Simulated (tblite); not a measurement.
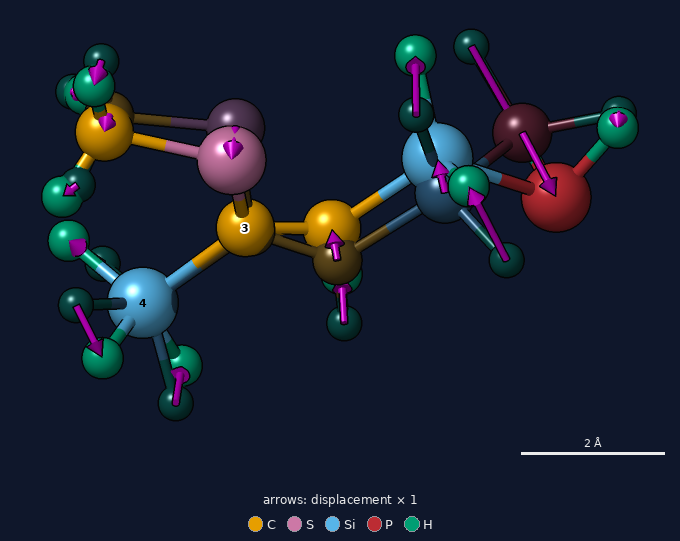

A relaxation of C$_{3}$H$_{11}$PSSi$_{2}$. The starting structure is drawn faded, the final one solid; purple arrows show the displacements, at their true length. The two geometries are superimposed by the best rigid fit.

Style: ball-and-stick. Shown at a tilt.

Computed with GFN2-xTB geometry optimisation, gas phase (tblite). 

**Which element moves most?**

Hydrogen: up to 1.57 Å, against 1.05 Å for phosphorus.

**What did the optimiser do to the structure, and how much energy did it gain?**

After 244 geometry steps the energy has fallen by 85.6 kJ/mol. An H atom moves most after the best rigid fit: 1.57 Å. Largest moves by element: H 1.57 Å, P 1.05 Å, S 0.65 Å, Si 0.50 Å, C 0.48 Å. Among the contacts that change: H–P 1.447 → 1.381 Å, C–Si 1.842 → 1.896 Å, C–H 1.132 → 1.086 Å, C–S 1.796 → 1.765 Å. Bond angles that change, for instance: H–P–H 112.6° → 92.4°, Si–P–H 106.7° → 94.7°, Si–P–H 106.0° → 95.5°. Among other motions, groups turn about C–Si by about 60°, C–S by about 30°. The run took 2.4 s on 1 thread of Intel(R) Xeon(R) Platinum 8488C (shared host).
